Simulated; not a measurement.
# Barriers and T(E) in SiC/GaN/Hf, part 2 of 6

Is SiC/GaN/Hf a contact for electrons or for holes? The semiconductor is SiC zinc blende(111), undoped, with its far face capped by hydrogen, and the metal is Hf hcp(0001), with GaN zinc blende(111) between them (whole bilayers). After relaxation the nearest pair at the metal is Hf–Ga at 3.11 Å, at a slant. The common net has a side of 3.097 Å, which strains the semiconductor by +0.0 %, the layer between by -3.7 % and the metal by -3.2 %, against typed lattice constants near PBE's. The first steps treat the bulk crystals alone.

PBE DFT, plane waves, PAW files (the session's first sound run).

So far. Step 2 (Layer spacing of the electrode, 6 atoms, electrode SiC …): Little changed from the start: no atom moved by 0.005 Å and no cell edge by 0.1 %.

## 3. Layer spacing of the electrode, 2 atoms, electrode Hf hcp(0001)

System of this step: Hf. The structure is hexagonal, space group P6_3/mmc (No. 194). Conventional cell: a = 3.097 Å, b = 3.097 Å, c = 5.164 Å, α = 90.00°, β = 90.00°, γ = 120.00°. Nearest to Hf lie 12 Hf at 3.10 to 3.14 Å.

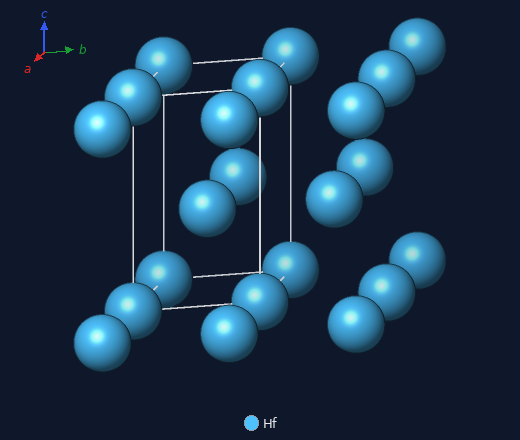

The cell of this step (hafnium blue). 2×2×1 cells are drawn. Some periodic images of atoms are drawn too.

The electrode is held to the junction's net and relaxed along the normal; its spacing is used for the ideal lead layers.

Contents of input.yaml:

```yaml
crystal:
  lattice:
    - [3.097, 0.0, 0.0]
    - [-1.5485, 2.6820806755, 0.0]
    - [0.0, 0.0, 5.1637828125]
  atoms:
    - { symbol: Hf, position: [0.0, 0.0, 0.0] }
    - { symbol: Hf, position: [0.3333333333, 0.6666666667, 0.5] }
kpoints:
  mp_grid: { grid: [12, 12, 6] }
scf:
  occupations: { method: fermi_dirac, width: 0.1 }
  max_iter: 150
hamiltonian:
  xc: pbe
relax:
  f_tol: 0.01
  max_steps: 40
  cell: { fix: [a, b, angles] }
```

Launch:

```bash
> dft run input.yaml --threads 4 --pin off --max-ram 16384MiB --backend cpu --events-out ev --progress --plain --runs-dir out
```

Numbers of over 12 decimals in the logs are rounded to 6 here.

The log of the run:

```text
[...]
Crystal: 2 atoms, lattice volume = 42.892 Å³
Basis set: ecut = 420 eV, 833 PW (Γ), exchange–correlation on 48×48×72 points (8 copies of the dense FFT grid, shifted against one another)
Bands: 32, of which v1, the nominal top of the filled ones, is band 26 counted from 1 (25 counted from 0)
Symmetry: 24 space group operations
[...]
k-points: 76 of 864
[...]
SCF iter   1: F=—  HF=-31442.681874 eV  |F-HF|=—  |Δ(HF+E_count)|=         —  Δρ=3.05e-3  dr2=1.90e-3  ethr=1.77e-3  ⟨swp⟩=4.4  Hψ=8009  notcnv=0
[...]
SCF iter   6: F=-31442.682110 eV  HF=-31442.682110 eV  |F-HF|=7.49e-10  |Δ(HF+E_count)|=   3.29e-7  Δρ=1.27e-5  dr2=3.70e-8  ethr=1.92e-10  ⟨swp⟩=5.0  Hψ=9736  notcnv=0
SCF 1 converged in 6 iterations: F = -31442.682110 eV  dr2 = 3.70e-8
[...]
relax step   1: F+E_penalty+E_count = -31442.68210953 eV  Δ(F+E_penalty+E_count) = +0.000e0 eV  max|allowed force component| = 1.203e-16 eV/Å  Δτ_max = 0.0000 Å  P = +5.771 GPa  Ω = 42.892 Å³  fix = [a, b, alpha, beta, gamma]  reactions: a +7.989, b +7.989 GPa  (6 SCF iters, dr2 threshold 1.00e-7 eV, accepted)
Crystal: 2 atoms, lattice volume = 43.425 Å³
Basis set: ecut = 420 eV, 869 PW (Γ), exchange–correlation on 48×48×72 points (8 copies of the dense FFT grid, shifted against one another)
[...]
SCF iter   5: F=-31442.682272 eV  HF=-31442.682272 eV  |F-HF|=1.37e-9  |Δ(HF+E_count)|=   3.50e-7  Δρ=9.31e-6  dr2=2.52e-8  ethr=3.85e-10  ⟨swp⟩=4.5  Hψ=9115  notcnv=0
SCF 2 converged in 5 iterations: F = -31442.682272 eV  dr2 = 2.52e-8
relax step   2: F+E_penalty+E_count = -31442.68227229 eV  Δ(F+E_penalty+E_count) = -1.628e-4 eV  max|allowed force component| = 5.227e-16 eV/Å  Δτ_max = 0.0000 Å  P = +4.279 GPa  Ω = 43.425 Å³  energy of the carried Pulay correction = -1.584e-4 eV  fix = [a, b, alpha, beta, gamma]  reactions: a +6.971, b +6.971 GPa  (5 SCF iters, dr2 threshold 2.00e-7 eV, accepted)
Crystal: 2 atoms, lattice volume = 43.184 Å³
[...]
SCF iter   4: F=-31442.683201 eV  HF=-31442.683202 eV  |F-HF|=1.09e-7  |Δ(HF+E_count)|=   1.73e-6  Δρ=2.91e-5  dr2=1.96e-7  ethr=3.85e-10  ⟨swp⟩=3.3  Hψ=11333  notcnv=0
SCF 3 converged in 4 iterations: F = -31442.683201 eV  dr2 = 1.96e-7
relax step   3: F+E_penalty+E_count = -31442.68320148 eV  Δ(F+E_penalty+E_count) = -9.292e-4 eV  max|allowed force component| = 7.401e-17 eV/Å  Δτ_max = 0.0000 Å  P = +4.942 GPa  Ω = 43.184 Å³  energy of the carried Pulay correction = -8.690e-5 eV  fix = [a, b, alpha, beta, gamma]  reactions: a +7.427, b +7.427 GPa  (4 SCF iters, dr2 threshold 2.00e-7 eV, accepted)
[...]
SCF iter   7: F=-31442.683288 eV  HF=-31442.683288 eV  |F-HF|=7.28e-12  |Δ(HF+E_count)|=    0.00e0  Δρ=1.52e-8  dr2=8.13e-14  ethr=1.00e-12  ⟨swp⟩=5.5  Hψ=11140  notcnv=0
SCF 4 converged in 7 iterations: F = -31442.683288 eV  dr2 = 8.13e-14
relax step   4: F+E_penalty+E_count = -31442.68328787 eV  Δ(F+E_penalty+E_count) = -8.639e-5 eV  max|allowed force component| = 3.238e-17 eV/Å  Δτ_max = 0.0000 Å  P = +4.942 GPa  Ω = 43.184 Å³  fix = [a, b, alpha, beta, gamma]  reactions: a +7.427, b +7.427 GPa  stress off target by 2.68e-2 GPa on what of the cell is left free  SCF on the basis re-selected at this cell (its energy is not comparable with the rows above)  (7 SCF iters)
basis re-selected at this cell: Δ(F+E_penalty+E_count) = -8.639e-5 eV, ΔP = +0.000 GPa vs the last step (what re-selecting the basis moved, of the pressure what is left beyond the Pulay correction that the steps carried, after the strain that the cell walked since its last selection, with what the two solves' SCF thresholds leave and, on support functions, any second-order correction that the steps lacked; it is no m [...]
SCF converged after 7 iterations
Free energy (F): -31442.683288 eV
[...]
Internal energy: -31442.623834 eV  (E = F + TS)
E sigma→0 (E₀):  -31442.653561 eV
Entropy (-TS):   -0.059454 eV (-29.727 meV/atom)
Fermi energy:    20.649192 eV
[...]
--- Stress (GPa, compression-positive) ---
        7.426951       0.000000       0.000000
        0.000000       7.426951       0.000000
        0.000000       0.000000      -0.026826
  P = ⅓ Tr σ = 4.9424 GPa (49.424 kbar)
--- Relaxed structure (3 steps of the walk, 3 accepted, 1 SCFs on fresh bases) ---
[...]
cell:  # Å, volume = 43.1840 Å³
    - [3.097000, 0, 0]
    - [-1.548500, 2.682081, 0]
    - [0, 0, 5.198882]
  atoms:
    - { symbol: Hf, position: [9.251858539620026e-18, -5.0885221963063406e-17, 0] }
    - { symbol: Hf, position: [0.333333, 0.666667, 0.5] }
```

The job ended after 4.6 s (4 threads of Arm Neoverse V2, shared host; peak memory 0.4 GiB; 17 s of CPU time).

Relaxation path:

| step | energy less that of the first step (eV) | largest force component (eV/Å) | pressure (GPa) | volume (Å³) |
| --- | --- | --- | --- | --- |
| 1 | 0.0000 | 0.0000 | 5.77 | 42.89 |
| 2 | -0.0002 | 0.0000 | 4.28 | 43.43 |
| 3 | -0.0011 | 0.0000 | 4.94 | 43.18 |
| 4* | -0.0012 | 0.0000 | 4.94 | 43.18 |

Relaxation steps marked * repeat the geometry before them on a plane-wave basis chosen anew for their cell, so energy and pressure can jump there.

The run keeps the 24 symmetry operations that it works with, so distortions that break them were not tested.

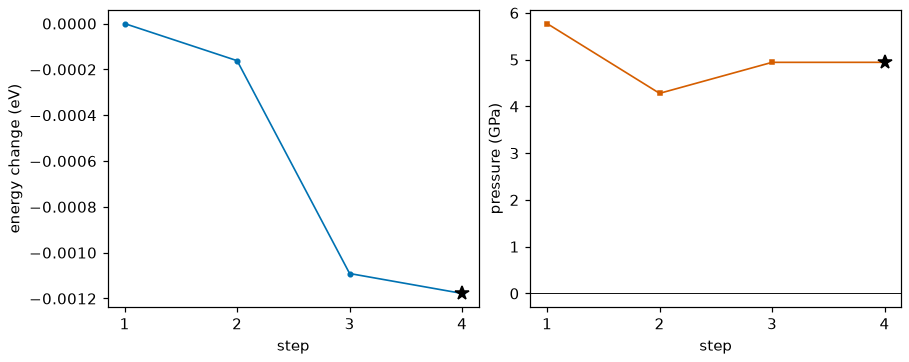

Energy and pressure along the relaxation. Stars mark steps on a basis chosen anew.

| conventional cell, symmetrised | before | after | change |
| --- | --- | --- | --- |
| a (Å) | 3.097 | 3.097 | -0.0 % |
| b (Å) | 3.097 | 3.097 | -0.0 % |
| c (Å) | 5.164 | 5.199 | +0.7 % |
| volume (Å³/atom) | 21.45 | 21.59 | +0.7 % |

The relaxed structure:

```cif
data_structure
_symmetry_space_group_name_H-M 'P 1'
_symmetry_Int_Tables_number 1
_cell_length_a 3.0970
_cell_length_b 3.0970
_cell_length_c 5.1989
_cell_angle_alpha 90.000
_cell_angle_beta 90.000
_cell_angle_gamma 120.000
_cell_volume 43.18
loop_
_atom_site_label
_atom_site_type_symbol
_atom_site_fract_x
_atom_site_fract_y
_atom_site_fract_z
_atom_site_occupancy
Hf1 Hf 0.00000 0.00000 0.00000 1
Hf2 Hf 0.33333 0.66667 0.50000 1
```

This step gave:

- free energy: -31442.6833 eV
- Fermi energy: 20.65 eV
- pressure: 4.942 GPa

The cell grew by 0.7 % in volume.

[end of part 2 of 6]

[Logs are printed without paths, hosts, clocks, repeated set-up lines and the standing remarks that a program may print on its own settings, such as how far it seeks lower states.]

[Hosts, paths, dates, database ids (printed as entryN), source tags and the programs' standing remarks are cut or masked in the printed files.]
